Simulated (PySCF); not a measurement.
**NH$_{3}$···CH$_{4}$O: density, localisation and related maps**

Input file:

```
{"job": {"kind": "inter", "xc": "wB97M-D3(BJ)", "basis": "def2-TZVPD", "pairs": false}, "charge": 0, "multiplicity": 1, "parts": [{"atoms": "0-3", "charge": 0, "multiplicity": 1}, {"atoms": "4-9", "charge": 0, "multiplicity": 1}]}
N      0.507320     0.446503    -0.108744
H      1.348916    -0.083449     0.099017
H     -0.288514    -0.157638     0.076778
H      0.511796     0.643833    -1.105848
C      0.325055     2.746691     2.617926
O      0.389162     2.968935     1.241514
H     -0.574298     2.174987     2.916391
H      0.279940     3.722505     3.122586
H      1.212918     2.211387     3.005295
H      0.427379     2.107581     0.781638
```

Command:

```sh
OMP_NUM_THREADS=1 python cluster_run.py task.json out
```

Geometry: PBE0-D3(BJ)/def2-SVPD.

Level of theory: wB97M-D3(BJ)/def2-TZVPD, SCF density, gas phase (PySCF).

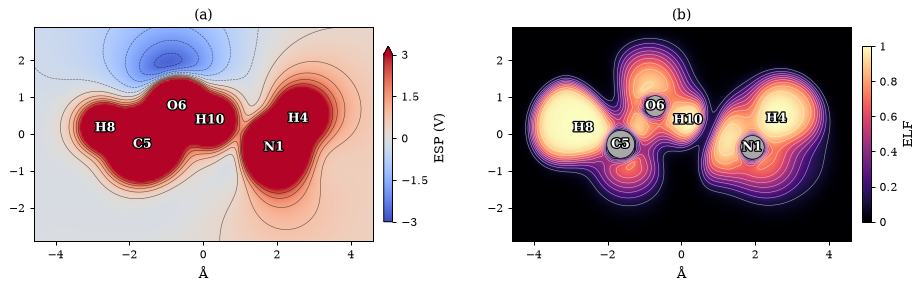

Figure 1. (a) electrostatic potential; (b) ELF on the plane of atoms O6, C5 and H8. Grey discs cover the atomic cores in the ELF map.

### Read the bonding off the picture.

- The plane passes through N, H, C and O nuclei.
- N1···H10 (1.89 Å): the ELF dips to about 0.15 between them: by its geometry a hydrogen bond between the two molecules, with no shared pair.
- C–O (1.40 Å): the ELF peaks at about 0.90 between the atoms (a polar covalent bond).
- O–H (0.98 Å): the ELF climbs to about 1 towards the hydrogen, as it does in any bond to H (an ordinary covalent bond to hydrogen).
- N–H (1.02 Å): the ELF climbs to about 1 towards the hydrogen; an ordinary covalent bond to hydrogen.
- C–H (1.10 Å): the ELF climbs to about 1 towards the hydrogen; a covalent bond by its length.
- The ELF also peaks beside O6, away from the bonds: lone-pair regions.
- Outside the dense part of the complex the potential is most negative (−2.6 V) near O6.

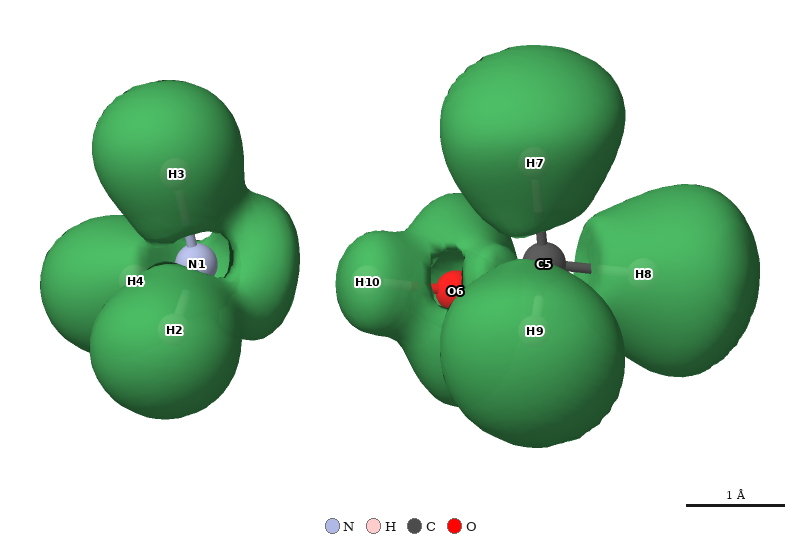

Figure 2. Isosurface of the ELF at 0.75 (green), seen from one side. Core shells and regions of very low density are left out.

### Identify the bonds, lone pairs and shells in this picture.

At this value the surface marks out three regions around hydrogen nuclei, one joined region spread over several atoms (H, N), in which their bonds and any lone pairs are merged and one joined region spread over several atoms (H, O), in which their bonds and any lone pairs are merged.

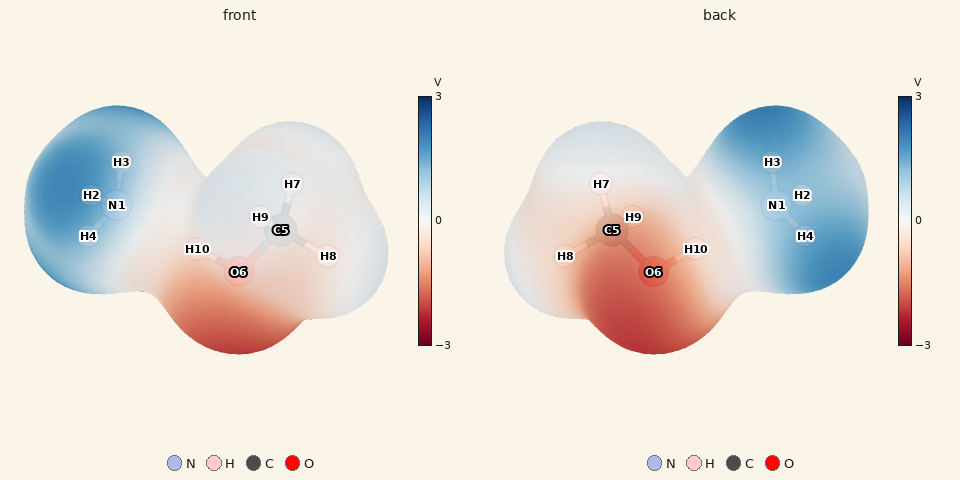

Figure 3. The electrostatic potential painted on the density surface at 0.002 e/bohr³, seen from the front and from behind; red is negative and blue positive.

### Where is the surface potential most negative and most positive?

The most negative region (about −2.1 V) lies over O6, the most positive (about +2.0 V) over H2, H3 and H4. O6 is a likely acceptor of a hydrogen bond.

The PySCF run behind this (10 atoms in its input) took 23 s (wall time) on one thread of Intel Xeon 6975P-C, with a peak memory of 0.58 GiB. The host was shared with other jobs, which can slow a run.
